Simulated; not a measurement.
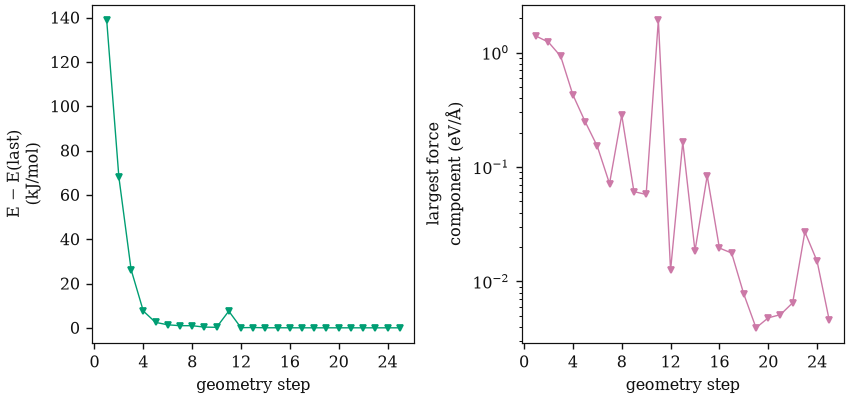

History of a geometry optimisation.

```
crystal:
  periodic: [false, false, false]
  atoms:
    - {symbol: Ge, position_ang: [-0.678424, -0.598770, -0.238546]}
    - {symbol: H, position_ang: [0.872119, -0.705189, -0.715015]}
    - {symbol: H, position_ang: [-1.126662, -1.057552, -1.625307]}
    - {symbol: H, position_ang: [-1.610307, 0.675033, 0.066103]}
    - {symbol: H, position_ang: [-0.780190, -1.594194, 0.934863]}
    - {symbol: H, position_ang: [1.225572, 0.179408, 0.142223]}
    - {symbol: S, position_ang: [1.140631, 1.070746, 1.197403]}
    - {symbol: H, position_ang: [0.957361, 2.030619, 0.238375]}
basis:
  gaussian: {orbitals: def2-TZVP}
hamiltonian: {xc: pbe0, dispersion: d4}
relax: {f_tol: 0.005, max_steps: 200}
```

Launched with:
```bash
dft run in.yaml --threads 2 --pin off --events-out ev --progress --plain --max-ram 4352MiB
```

**How did it end, and what did it gain?**

The optimisation met its thresholds at geometry 25, counting the start as the first. The energy fell by about 140 kJ/mol from the first step to the last, with a rise at step 11. The largest force on an atom goes from about 1.4 eV/Å at the start to 5 × 10⁻³ eV/Å at the end.

**By which step was nine tenths of the energy gained?**

By step 4 of 25.

Time and hardware: the PBE0-D4/def2-TZVP run behind this (8 atoms in its input) took 45 s of wall time on 2 threads (processor not recorded). The program was a development build.
